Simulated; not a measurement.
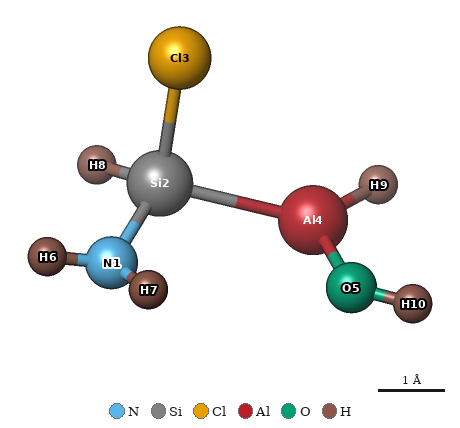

AlSiNH5OCl, before the relaxation. A ball-and-stick model, seen from a free direction.

The start comes from PBE-D4/def2-SVP.

Level of theory: RKS PBE0-D4/def2-TZVP.

Input file:
```yaml
crystal:
  periodic: [false, false, false]
  atoms:
    - {symbol: N, position_ang: [-0.485498, -1.548482, -0.944953]}
    - {symbol: Si, position_ang: [0.013713, -0.971774, 0.612605]}
    - {symbol: Cl, position_ang: [2.108545, -1.175563, 1.041421]}
    - {symbol: Al, position_ang: [-0.115704, 1.456302, 0.678461]}
    - {symbol: O, position_ang: [-0.015698, 2.100384, -0.921380]}
    - {symbol: H, position_ang: [-0.466055, -2.549988, -1.156317]}
    - {symbol: H, position_ang: [-0.221067, -0.999426, -1.768000]}
    - {symbol: H, position_ang: [-0.661845, -1.843244, 1.635276]}
    - {symbol: H, position_ang: [-0.149664, 2.434787, 1.946366]}
    - {symbol: H, position_ang: [0.076374, 3.045903, -1.120578]}
basis:
  gaussian: {orbitals: def2-TZVP}
hamiltonian: {xc: pbe0, dispersion: d4}
relax: {f_tol: 0.005, max_steps: 150}
```

Run as
```bash
dft run in.yaml --threads 4 --pin off --events-out ev --progress --plain --max-ram 10444MiB
```

What does the optimiser find from here?

Answer. The largest move after the best rigid fit is that of Cl3, 0.19 Å. Largest moves by element: Cl 0.19 Å, H 0.11 Å, N 0.07 Å, Si 0.06 Å, Al 0.05 Å, O 0.03 Å. Some distances before and after: Si2–Cl3 2.148 → 2.105 Å, Al4–O5 1.728 → 1.700 Å, N1–Si2 1.734 → 1.707 Å, Si2–H8 1.504 → 1.485 Å. Among the angles between lasting bonds that change: Cl3–Si2–Al4 98.1° → 104.1°, Al4–Si2–H8 122.4° → 119.2°. The energy falls by 1.38 kcal/mol in 11 geometry steps. The largest force component goes from 0.71 to 0.0028 eV/Å.

Final geometry:

```xyz
10

N    -0.4177   -1.5320   -0.9310
Si    0.0727   -0.9686    0.6039
Cl    2.0871   -1.3606    1.0718
Al   -0.0834    1.4696    0.6493
O    -0.0388    2.1228   -0.9197
H    -0.4777   -2.5164   -1.1389
H    -0.2011   -0.9907   -1.7529
H    -0.6675   -1.7614    1.6186
H    -0.1586    2.4267    1.9131
H    -0.0318    3.0595   -1.1113
```

After the run, drawn alike:

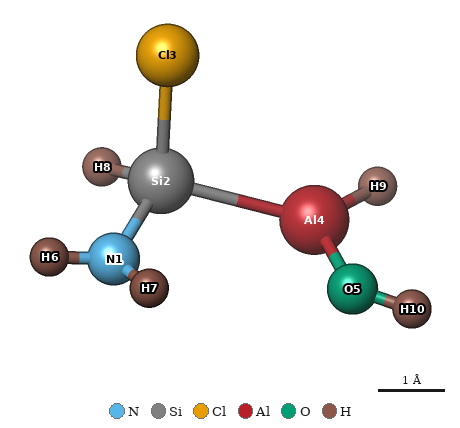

Time and hardware: the PBE0-D4/def2-TZVP relaxation behind this (10 atoms in its input) took 46 s (wall time) on 4 threads of Intel Xeon at 2.8 GHz. The host was shared with other jobs. The program was a development build.
